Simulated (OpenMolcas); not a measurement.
## Run report: SiCl3, single-point calculation (part 2 of 3)

SiCl3, multiplicity 4, SMILES Cl[Si](Cl)Cl; HF/3-21G, UHF (OpenMolcas 26.06). The geometry is that of the parent species in another charge or spin state. The geometry comes from this level: PBE0-D4/def2-TZVP.

Geometry of the input (Å):
```
Cl -1.5248  -0.5916  1.0301
Si 0.1161  0.3894  0.3106
Cl 1.6947  -0.9038  0.2190
Cl -0.2860  1.1059  -1.5597
```

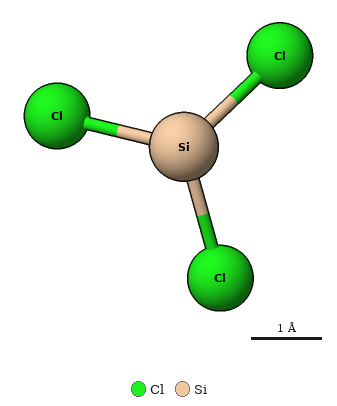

*The structure (ball-and-stick view, seen at an oblique angle).*

### The program's output, continued
```
        1 CL1    1s         0.9019   -0.3810   -0.1169   -0.0001   -0.2169    0.2065    0.0612    0.0023   -0.0013    0.0031
        2 CL1    1s         0.0480   -0.0195   -0.0056    0.0002    0.6950   -0.6694   -0.1992   -0.0067    0.0058   -0.0159
        3 CL1    1s        -0.0176    0.0061    0.0015   -0.0010    0.1120   -0.0782   -0.0201    0.0025   -0.0057    0.0180
        4 CL1    1s         0.0156   -0.0048   -0.0010    0.0026   -0.0674    0.0632    0.0188   -0.0155    0.0003    0.0080
        5 CL1    2px        0.0002   -0.0002    0.0007   -0.0001   -0.0027    0.0113    0.0012    0.7076   -0.1356    0.2479
        6 CL1    2px       -0.0010    0.0007    0.0004    0.0001    0.0027   -0.0110   -0.0045    0.0684   -0.0106    0.0153
        7 CL1    2px        0.0031    0.0000   -0.0000    0.0015   -0.0171    0.0016    0.0013   -0.0179    0.0053   -0.0116
        8 CL1    2py        0.0002    0.0003   -0.0005    0.0001   -0.0033    0.0041    0.0044    0.4386   -0.1697    0.1330
        9 CL1    2py       -0.0004    0.0005    0.0001    0.0001    0.0011   -0.0053   -0.0017    0.0407   -0.0150    0.0091
       10 CL1    2py        0.0014   -0.0008    0.0002    0.0006   -0.0062    0.0052   -0.0009   -0.0118    0.0045   -0.0049
       11 CL1    2pz       -0.0001   -0.0001    0.0006    0.0002   -0.0011   -0.0055   -0.0053   -0.2676    0.1209   -0.0786
       12 CL1    2pz        0.0006   -0.0003   -0.0000    0.0001   -0.0019    0.0066    0.0022   -0.0278    0.0103   -0.0022
       13 CL1    2pz       -0.0018   -0.0003   -0.0008   -0.0010    0.0115    0.0016    0.0039    0.0062   -0.0039    0.0064
       14 SI2    1s        -0.0003   -0.0003   -0.0004    0.9867    0.0076    0.0014    0.0018    0.0000    0.0000   -0.0002
       15 SI2    1s         0.0014    0.0011    0.0014    0.0503   -0.0289   -0.0051   -0.0063    0.0001   -0.0002    0.0011
       16 SI2    1s         0.0024    0.0012    0.0011   -0.0114   -0.0197   -0.0029   -0.0033   -0.0007    0.0009   -0.0026
       17 SI2    1s        -0.0114   -0.0054   -0.0047   -0.0002    0.0722    0.0102    0.0108    0.0051   -0.0064    0.0185
       18 SI2    2px       -0.0006    0.0012   -0.0007   -0.0000    0.0123    0.0906   -0.0237   -0.1493   -0.1038    0.0355
       19 SI2    2px        0.0000   -0.0002   -0.0000    0.0001    0.0008    0.0135   -0.0038   -0.0197   -0.0132    0.0037
       20 SI2    2px        0.0023   -0.0032    0.0012    0.0004   -0.0083    0.0179   -0.0067   -0.0022   -0.0003   -0.0019
       21 SI2    2py       -0.0010   -0.0009    0.0001   -0.0001    0.0586    0.0121    0.0784   -0.0024    0.0825    0.1309
       22 SI2    2py       -0.0001   -0.0001   -0.0002    0.0002    0.0052    0.0012    0.0109   -0.0011    0.0117    0.0140
       23 SI2    2py        0.0039    0.0020   -0.0012    0.0014   -0.0237   -0.0031    0.0096   -0.0021    0.0034   -0.0063
       24 SI2    2pz       -0.0002   -0.0008   -0.0023   -0.0000    0.0675   -0.0226   -0.0571    0.1081   -0.1273    0.0086
       25 SI2    2pz       -0.0001   -0.0000   -0.0000    0.0002    0.0073   -0.0039   -0.0091    0.0134   -0.0158   -0.0013
       26 SI2    2pz        0.0010    0.0019    0.0039    0.0011   -0.0142   -0.0096   -0.0168   -0.0005    0.0008   -0.0059
       27 CL3    1s         0.3470    0.8933   -0.2323   -0.0001   -0.1672   -0.2190    0.1320    0.0001   -0.0023    0.0034
       28 CL3    1s         0.0189    0.0472   -0.0116    0.0002    0.5340    0.7080   -0.4286   -0.0031    0.0074   -0.0165
       29 CL3    1s        -0.0076   -0.0166    0.0035   -0.0010    0.0922    0.0907   -0.0481    0.0061   -0.0041    0.0176
       30 CL3    1s         0.0073    0.0144   -0.0027    0.0026   -0.0522   -0.0671    0.0406    0.0113    0.0123    0.0049
       31 CL3    2px        0.0000   -0.0003   -0.0004    0.0002   -0.0010    0.0101   -0.0067    0.2724    0.5641   -0.3368
       32 CL3    2px        0.0003    0.0012   -0.0005   -0.0000   -0.0005   -0.0099    0.0083    0.0308    0.0545   -0.0238
       33 CL3    2px       -0.0024   -0.0022   -0.0001   -0.0017    0.0185    0.0041   -0.0000   -0.0039   -0.0148    0.0145
       34 CL3    2py        0.0002    0.0000   -0.0003    0.0000   -0.0022   -0.0058    0.0069   -0.1881   -0.5359    0.2700
       35 CL3    2py       -0.0000   -0.0008    0.0004    0.0001    0.0001    0.0064   -0.0049   -0.0196   -0.0498    0.0206
       36 CL3    2py        0.0008    0.0020   -0.0001    0.0009   -0.0082   -0.0073    0.0013    0.0042    0.0142   -0.0095
       37 CL3    2pz       -0.0001    0.0002    0.0008    0.0001   -0.0022   -0.0019   -0.0036   -0.0763   -0.0174    0.0586
       38 CL3    2pz        0.0001    0.0001    0.0001    0.0001   -0.0002   -0.0009    0.0003   -0.0061   -0.0005    0.0062
       39 CL3    2pz       -0.0002   -0.0001   -0.0008   -0.0002    0.0026    0.0001    0.0045    0.0025    0.0010   -0.0001
       40 CL4    1s         0.1954    0.1712    0.9512   -0.0000   -0.1294   -0.0600   -0.2701    0.0005   -0.0001    0.0041
       41 CL4    1s         0.0109    0.0094    0.0502    0.0001    0.4109    0.1933    0.8733   -0.0039    0.0041   -0.0176
       42 CL4    1s        -0.0049   -0.0037   -0.0175   -0.0010    0.0771    0.0276    0.1109    0.0055   -0.0080    0.0165
       43 CL4    1s         0.0051    0.0035    0.0152    0.0026   -0.0405   -0.0184   -0.0830    0.0067   -0.0157   -0.0034
       44 CL4    2px        0.0002   -0.0006    0.0001    0.0000   -0.0002    0.0027   -0.0036    0.0500    0.1331    0.1566
       45 CL4    2px        0.0001   -0.0001   -0.0003    0.0000   -0.0004    0.0007    0.0024    0.0043    0.0134    0.0134
       46 CL4    2px       -0.0000    0.0007    0.0006    0.0003   -0.0020   -0.0041   -0.0017   -0.0010   -0.0028   -0.0048
       47 CL4    2py        0.0000    0.0001   -0.0000    0.0002   -0.0037    0.0002    0.0063    0.0290   -0.1535   -0.2530
       48 CL4    2py        0.0001    0.0001    0.0007    0.0001    0.0006   -0.0011   -0.0075    0.0054   -0.0197   -0.0211
       49 CL4    2py       -0.0016   -0.0009   -0.0010   -0.0011    0.0129    0.0020    0.0005    0.0011    0.0007    0.0098
       50 CL4    2pz        0.0000    0.0003    0.0002   -0.0000    0.0002   -0.0031   -0.0140   -0.1323    0.4392    0.7526
       51 CL4    2pz        0.0001   -0.0000   -0.0014    0.0001   -0.0017    0.0018    0.0127   -0.0156    0.0467    0.0647
       52 CL4    2pz        0.0016    0.0008    0.0028    0.0016   -0.0147   -0.0024   -0.0094    0.0016   -0.0086   -0.0235

          Orbital           11        12        13        14        15        16        17        18        19        20
          Energy           -8.0014   -8.0018   -8.0017   -7.9710   -7.9717   -4.6628   -8.0101   -5.9275   -4.4656   -4.4576
          Occ. No.          2.0000    2.0000    2.0000    2.0000    2.0000    2.0000    2.0000    2.0000    2.0000    2.0000

        1 CL1    1s         0.0001    0.0001    0.0001   -0.0003   -0.0018    0.0191    0.0000    0.0005   -0.0048   -0.0166
        2 CL1    1s         0.0004   -0.0007   -0.0008   -0.0004   -0.0007   -0.0658   -0.0001   -0.0040    0.0107    0.0372
        3 CL1    1s        -0.0029   -0.0004   -0.0003    0.0028    0.0134    0.0085   -0.0000    0.0105    0.0189    0.0659
        4 CL1    1s         0.0004    0.0061    0.0060    0.0037    0.0171    0.0224    0.0000    0.0034    0.0091    0.0315
        5 CL1    2px       -0.0817    0.0002    0.0032   -0.4735    0.0415   -0.0443   -0.3286    0.0233    0.0750    0.1325
        6 CL1    2px       -0.0064   -0.0001   -0.0007   -0.0417   -0.0009   -0.0118   -0.0275   -0.0006   -0.0030   -0.0239
        7 CL1    2px        0.0034    0.0004    0.0024    0.0107   -0.0027    0.0001    0.0091   -0.0020   -0.0102   -0.0281
        8 CL1    2py        0.5959   -0.0140   -0.0090    0.4584   -0.1374   -0.0598    0.3329   -0.0075   -0.0107    0.0975
        9 CL1    2py        0.0484   -0.0015   -0.0004    0.0394   -0.0123   -0.0048    0.0279   -0.0040   -0.0053   -0.0049
       10 CL1    2py       -0.0150    0.0020   -0.0004   -0.0101    0.0058    0.0062   -0.0092   -0.0022   -0.0015   -0.0132
       11 CL1    2pz        0.7643   -0.0227   -0.0068   -0.4096    0.1034   -0.0118   -0.2946   -0.0352    0.0142   -0.0682
       12 CL1    2pz        0.0619   -0.0010   -0.0003   -0.0343    0.0133    0.0083   -0.0247   -0.0039    0.0085    0.0180
       13 CL1    2pz       -0.0209   -0.0014    0.0001    0.0105    0.0023    0.0067    0.0081   -0.0002    0.0032    0.0183
       14 SI2    1s         0.0146    0.0140    0.0138    0.0006    0.0008    0.1093    0.0000    0.2700    0.0026    0.0022
       15 SI2    1s        -0.0501   -0.0480   -0.0473   -0.0022   -0.0027   -0.3710   -0.0000   -0.9216   -0.0090   -0.0076
       16 SI2    1s        -0.0038   -0.0036   -0.0036   -0.0003   -0.0004   -0.0497   -0.0000   -0.1057   -0.0010   -0.0009
       17 SI2    1s        -0.0069   -0.0066   -0.0064   -0.0002   -0.0002   -0.0048    0.0000    0.0391    0.0003    0.0003
       18 SI2    2px        0.0050    0.0059    0.0045   -0.0376    0.0797    0.1988    0.0005   -0.0872   -0.3375    0.8353
       19 SI2    2px        0.0008   -0.0001    0.0003   -0.0040    0.0083    0.0192    0.0000   -0.0077   -0.0405    0.1000
       20 SI2    2px       -0.0019    0.0058    0.0009   -0.0042    0.0086   -0.0053    0.0001    0.0016    0.0120   -0.0298
       21 SI2    2py        0.0171    0.0160    0.0183    0.0620    0.0151    0.6701   -0.0003   -0.2879    0.5947    0.0636
       22 SI2    2py        0.0012    0.0012    0.0008    0.0065    0.0015    0.0648   -0.0000   -0.0251    0.0714    0.0077
       23 SI2    2py        0.0042    0.0033    0.0080    0.0062    0.0010   -0.0176   -0.0001    0.0052   -0.0212   -0.0023
       24 SI2    2pz        0.0147    0.0142    0.0123   -0.0551   -0.0381    0.5407    0.0002   -0.2173   -0.6210   -0.3929
       25 SI2    2pz        0.0006    0.0009    0.0012   -0.0058   -0.0040    0.0524    0.0000   -0.0185   -0.0745   -0.0470
       26 SI2    2pz        0.0070    0.0048    0.0005   -0.0064   -0.0047   -0.0139    0.0000    0.0037    0.0221    0.0140
       27 CL3    1s         0.0001    0.0001    0.0001   -0.0018    0.0018    0.0208   -0.0000    0.0005   -0.0125    0.0123
       28 CL3    1s        -0.0007    0.0004   -0.0008    0.0003   -0.0013   -0.0693    0.0001   -0.0035    0.0288   -0.0285
       29 CL3    1s        -0.0005   -0.0029   -0.0003    0.0104   -0.0089    0.0083    0.0000    0.0114    0.0494   -0.0489
       30 CL3    1s         0.0061    0.0000    0.0061    0.0131   -0.0110    0.0229   -0.0001    0.0039    0.0237   -0.0233
       31 CL3    2px        0.0141    0.5353   -0.0091    0.2316    0.1888    0.0209   -0.2097   -0.0396   -0.1154    0.0837
       32 CL3    2px        0.0016    0.0431    0.0002    0.0244    0.0125    0.0133   -0.0176   -0.0016    0.0188   -0.0220
       33 CL3    2px       -0.0015   -0.0154   -0.0021   -0.0022   -0.0072    0.0042    0.0058    0.0017    0.0238   -0.0219
       34 CL3    2py        0.0144    0.5374   -0.0121    0.2227    0.3338   -0.0688   -0.2859   -0.0001    0.0622   -0.1065
       35 CL3    2py        0.0007    0.0438   -0.0009    0.0180    0.0297   -0.0075   -0.0240   -0.0040   -0.0102    0.0057
       36 CL3    2py        0.0014   -0.0133    0.0002   -0.0036   -0.0091    0.0059    0.0078   -0.0027   -0.0123    0.0149
       37 CL3    2pz        0.0117    0.6088   -0.0077   -0.4077   -0.4545   -0.0255    0.4368   -0.0199    0.0410    0.0249
       38 CL3    2pz        0.0017    0.0493   -0.0009   -0.0337   -0.0403    0.0023    0.0366   -0.0035    0.0080   -0.0013
       39 CL3    2pz       -0.0020   -0.0160    0.0014    0.0120    0.0084    0.0057   -0.0121   -0.0009    0.0001   -0.0040
       40 CL4    1s         0.0001    0.0001    0.0001    0.0037    0.0013    0.0240    0.0000    0.0004    0.0176    0.0044
       41 CL4    1s        -0.0007   -0.0006    0.0003   -0.0034   -0.0016   -0.0759   -0.0001   -0.0027   -0.0420   -0.0105
       42 CL4    1s        -0.0005   -0.0004   -0.0028   -0.0131   -0.0043    0.0077    0.0000    0.0127   -0.0685   -0.0171
       43 CL4    1s         0.0062    0.0060   -0.0001   -0.0158   -0.0050    0.0238    0.0001    0.0046   -0.0326   -0.0081
       44 CL4    2px        0.0040   -0.0022    0.1579   -0.2190    0.7208   -0.0237    0.5510    0.0010   -0.0218   -0.0652
       45 CL4    2px       -0.0003    0.0004    0.0129   -0.0184    0.0622   -0.0026    0.0462   -0.0012    0.0050   -0.0048
       46 CL4    2px        0.0019   -0.0015   -0.0039    0.0045   -0.0169    0.0018   -0.0151   -0.0009    0.0051    0.0048
       47 CL4    2py        0.0084    0.0141    0.9203    0.0063   -0.0742   -0.0206   -0.0532   -0.0420    0.0573    0.0201
       48 CL4    2py        0.0014    0.0017    0.0744   -0.0041   -0.0078    0.0091   -0.0045   -0.0041   -0.0215   -0.0049
       49 CL4    2py       -0.0016   -0.0013   -0.0249   -0.0055   -0.0000    0.0084    0.0015    0.0002   -0.0193   -0.0052
       50 CL4    2pz       -0.0010    0.0004    0.2732    0.1252   -0.1604   -0.0698   -0.1392    0.0189   -0.1695   -0.0280
       51 CL4    2pz       -0.0004   -0.0006    0.0225    0.0144   -0.0127   -0.0126   -0.0117   -0.0034    0.0218    0.0070
       52 CL4    2pz        0.0011    0.0019   -0.0059   -0.0029    0.0037    0.0036    0.0038   -0.0037    0.0310    0.0070

          Orbital           21        22        23        24        25        26        27        28        29        30
          Energy           -1.0092   -1.0051   -1.0341   -0.5187   -0.5186   -0.8753   -0.7581   -0.7573   -0.5712   -0.5225
          Occ. No.          2.0000    2.0000    2.0000    1.9998    1.9998    1.9995    1.9994    1.9994    1.9993    1.9952

        1 CL1    1s        -0.0130    0.0472    0.0472    0.0089    0.0022    0.0114   -0.0280   -0.0076   -0.0033   -0.0027
        2 CL1    1s         0.0857   -0.3107   -0.2731   -0.0538   -0.0135   -0.0663    0.1658    0.0451    0.0187    0.0148
        3 CL1    1s        -0.1173    0.4257    0.3278    0.0690    0.0173    0.0703   -0.1884   -0.0513   -0.0362   -0.0307
        4 CL1    1s        -0.1015    0.3680    0.3208    0.0860    0.0217    0.0703   -0.2252   -0.0613    0.0248    0.0692
        5 CL1    2px       -0.0290    0.0785    0.0233   -0.0050   -0.0064   -0.0916    0.1594    0.0104    0.0251   -0.0291
        6 CL1    2px        0.0477   -0.1801   -0.0899    0.0125    0.0085    0.1876   -0.3317   -0.0269   -0.0553    0.0621
        7 CL1    2px        0.0325   -0.1379   -0.0528    0.0183    0.0225    0.1380   -0.2794   -0.0168   -0.0204    0.0950
        8 CL1    2py       -0.0013    0.0327    0.0119    0.1429    0.0414   -0.0728    0.0798    0.0547   -0.0855    0.0583
        9 CL1    2py        0.0190   -0.0628   -0.0461   -0.3144   -0.0852    0.1515   -0.1672   -0.1089    0.1871   -0.1244
       10 CL1    2py        0.0172   -0.0431   -0.0288   -0.2507   -0.0817    0.1132   -0.1444   -0.0988    0.1599   -0.0695
       11 CL1    2pz        0.0089   -0.0570   -0.0122    0.1709    0.0386    0.0203   -0.0612   -0.0464   -0.1244   -0.0412
       12 CL1    2pz       -0.0368    0.1284    0.0481   -0.3735   -0.0896   -0.0386    0.1301    0.0928    0.2727    0.0840
       13 CL1    2pz       -0.0325    0.1009    0.0261   -0.3173   -0.0642   -0.0266    0.1007    0.0810    0.2032    0.0660
       14 SI2    1s        -0.0001    0.0001   -0.0225   -0.0000   -0.0000    0.0539    0.0004    0.0004   -0.0051    0.0000
       15 SI2    1s         0.0003   -0.0003    0.0935    0.0001    0.0001   -0.2646   -0.0018   -0.0019    0.0250   -0.0001
       16 SI2    1s         0.0003   -0.0002   -0.0593   -0.0001   -0.0001    0.3776    0.0026    0.0027   -0.0245    0.0001
       17 SI2    1s         0.0003   -0.0002   -0.1298   -0.0000   -0.0000    0.0812    0.0006    0.0007   -0.0338    0.0000
       18 SI2    2px       -0.0634   -0.1524   -0.0099   -0.0106    0.0046    0.0082   -0.1440    0.0588   -0.0215   -0.0651
       19 SI2    2px        0.0224    0.0553    0.0004    0.0247   -0.0107   -0.0118    0.2090   -0.0854    0.0294    0.1025
       20 SI2    2px        0.0111    0.0272    0.0042    0.0593   -0.0257    0.0132   -0.0599    0.0247    0.0183    0.1380
       21 SI2    2py        0.1114   -0.0125   -0.0335   -0.0010   -0.0077    0.0265   -0.0115   -0.1029   -0.0725   -0.0013
       22 SI2    2py       -0.0391    0.0044    0.0015    0.0023    0.0178   -0.0380    0.0166    0.1494    0.0991    0.0020
       23 SI2    2py       -0.0195    0.0022    0.0139    0.0056    0.0427    0.0439   -0.0044   -0.0425    0.0613    0.0027
       24 SI2    2pz       -0.1151    0.0719   -0.0277    0.0052    0.0078    0.0192    0.0682    0.1069   -0.0585    0.0259
       25 SI2    2pz        0.0406   -0.0262    0.0013   -0.0121   -0.0183   -0.0275   -0.0990   -0.1554    0.0798   -0.0408
       26 SI2    2pz        0.0203   -0.0128    0.0112   -0.0292   -0.0439    0.0343    0.0287    0.0449    0.0486   -0.0549
       27 CL3    1s        -0.0343   -0.0345    0.0473   -0.0064    0.0066    0.0111    0.0208   -0.0204   -0.0033    0.0022
       28 CL3    1s         0.2268    0.2282   -0.2740    0.0389   -0.0398   -0.0648   -0.1229    0.1204    0.0191   -0.0121
       29 CL3    1s        -0.3105   -0.3127    0.3289   -0.0499    0.0510    0.0685    0.1396   -0.1369   -0.0366    0.0251
       30 CL3    1s        -0.2686   -0.2703    0.3217   -0.0621    0.0637    0.0683    0.1669   -0.1637    0.0243   -0.0565
       31 CL3    2px        0.0683    0.0628   -0.0239   -0.0777    0.0843    0.0742    0.1228   -0.0929   -0.0960   -0.0423
       32 CL3    2px       -0.1479   -0.1509    0.0926    0.1730   -0.1825   -0.1500   -0.2546    0.1969    0.2105    0.0910
       33 CL3    2px       -0.1126   -0.1184    0.0532    0.1452   -0.1649   -0.1089   -0.2126    0.1591    0.1427    0.1040
       34 CL3    2py       -0.0298   -0.0392    0.0163   -0.0923    0.1012   -0.0882   -0.0687    0.1045   -0.0735   -0.0837
       35 CL3    2py        0.0741    0.0728   -0.0639    0.2057   -0.2182    0.1828    0.1460   -0.2145    0.1609    0.1775
       36 CL3    2py        0.0562    0.0506   -0.0391    0.1562   -0.1821    0.1360    0.1226   -0.1874    0.1437    0.1156
       37 CL3    2pz        0.0024    0.0158   -0.0003   -0.1055    0.0992   -0.0217   -0.0343   -0.0250   -0.0940    0.1035
       38 CL3    2pz       -0.0250   -0.0222    0.0025    0.2259   -0.2226    0.0468    0.0663    0.0481    0.2059   -0.2166
       39 CL3    2pz       -0.0252   -0.0159   -0.0002    0.1990   -0.1722    0.0359    0.0652    0.0417    0.1622   -0.1954
       40 CL4    1s         0.0468   -0.0122    0.0475   -0.0025   -0.0089    0.0109    0.0074    0.0282   -0.0034    0.0005
       41 CL4    1s        -0.3107    0.0808   -0.2752    0.0153    0.0537   -0.0632   -0.0440   -0.1667    0.0195   -0.0027
       42 CL4    1s         0.4254   -0.1108    0.3302   -0.0196   -0.0688    0.0666    0.0499    0.1893   -0.0371    0.0056
       43 CL4    1s         0.3679   -0.0958    0.3229   -0.0243   -0.0858    0.0661    0.0597    0.2265    0.0237   -0.0127
       44 CL4    2px        0.0119   -0.0153    0.0049   -0.0032   -0.0408   -0.0270    0.0399   -0.0501   -0.0212   -0.2067
       45 CL4    2px       -0.0325    0.0057   -0.0200    0.0157    0.0869    0.0558   -0.0752    0.1023    0.0465    0.4356
       46 CL4    2px       -0.0253   -0.0020   -0.0122   -0.0081    0.0751    0.0415   -0.0720    0.0898    0.0419    0.3690
       47 CL4    2py       -0.0587    0.0166   -0.0131   -0.0586   -0.2042    0.0142    0.0130    0.0701   -0.1495    0.0200
       48 CL4    2py        0.1393   -0.0361    0.0510    0.1276    0.4479   -0.0255   -0.0283   -0.1473    0.3275   -0.0415
       49 CL4    2py        0.1112   -0.0282    0.0277    0.1091    0.3755   -0.0163   -0.0206   -0.1154    0.2461   -0.0349
       50 CL4    2pz        0.0820   -0.0185    0.0254   -0.0231   -0.0742   -0.1116   -0.0584   -0.1700   -0.0265    0.0482
       51 CL4    2pz       -0.1794    0.0476   -0.0991    0.0483    0.1631    0.2296    0.1199    0.3552    0.0579   -0.1017
       52 CL4    2pz       -0.1340    0.0372   -0.0593    0.0416    0.1211    0.1693    0.1035    0.3000    0.0712   -0.0966

          Orbital           31        32        33        34        35        36        37        38        39        40
          Energy           -0.5227   -0.1409   -0.2160   -0.2118    0.3666    0.3666    0.5092    0.6783    0.6786    0.6669
          Occ. No.          1.9952    1.0000    1.0000    1.0000    0.0048    0.0048    0.0007    0.0006    0.0006    0.0005
```

The OpenMolcas run behind this (4 atoms in its input) took 4.8 s of wall time on one thread of Arm Neoverse V2. Launch command: `pymolcas calc.input > calc.log`. The host was shared with other jobs, which can slow a run.
